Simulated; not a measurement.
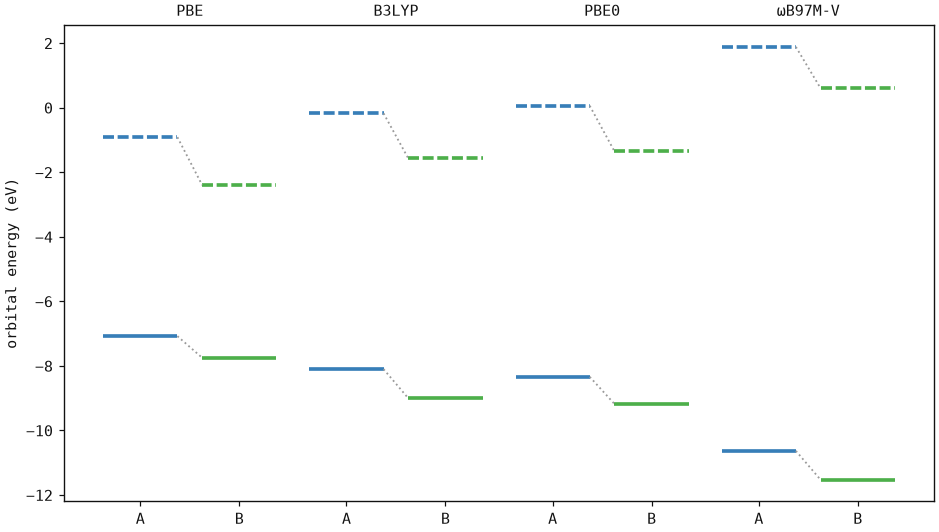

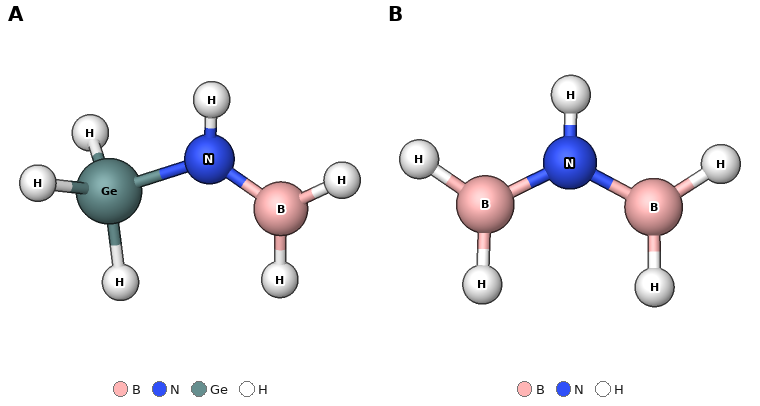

One change: A, BGeNH₆ (SMILES B[NH][GeH3]), becomes B, B₂NH₅ (SMILES BNB). GeH₃ on N is replaced by BH₂. HOMO (solid) and LUMO (dashed) computed in def2-TZVPP at PBE0-D4/def2-TZVP geometries, both minima by their frequencies, gas phase. Empty levels above zero depend strongly on the basis.

What does the change do to HOMO and LUMO?

PBE: the HOMO falls by 0.67 eV, the LUMO falls by 1.48 eV, and the separation goes from 6.17 to 5.35 eV. B3LYP: the HOMO falls by 0.90 eV, the LUMO falls by 1.40 eV, and the separation goes from 7.93 to 7.43 eV. PBE0: the HOMO falls by 0.84 eV, the LUMO falls by 1.41 eV, and the separation goes from 8.40 to 7.83 eV. ωB97M-V: the HOMO falls by 0.90 eV, the LUMO falls by 1.28 eV, and the separation goes from 12.52 to 12.13 eV.

Do the functionals agree on the effect?

They agree on the direction for both levels; the HOMO shift lies between −0.90 and −0.67 eV and the LUMO shift between −1.48 and −1.28 eV, while the separations themselves differ by up to 6.8 eV between functionals.
